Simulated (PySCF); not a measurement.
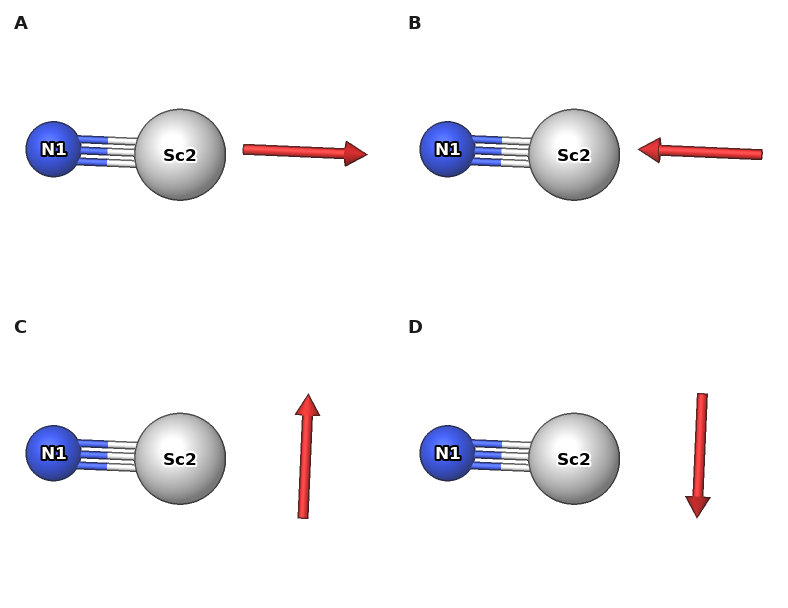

The same molecule four times, each with an arrow. The species is neutral and a spin singlet. The computed structure is the end point of a GFN2-xTB optimisation. No frequency run is at hand to confirm it as a minimum. Level of theory: B3LYP/pcJ-1 (pcSseg-1 on Sc), gas phase (PySCF 2.14.0).

### Which arrow points along the dipole moment, from the negative to the positive end?

A. The dipole moment is 7.03 D; it points from the side of N1 to the side of Sc2 (the outermost atoms at the two ends).

The run warned: near a triplet instability: FC and SD terms are unreliable.

The geometry is semi-empirical. Around Sc such bond lengths and angles can be off by a tenth of an ångström or more and by several degrees, and values that hang on the shape move with them.

Cost: the PySCF run behind this (2 atoms in its input) took 2.1 s of wall time on one thread (processor not recorded).
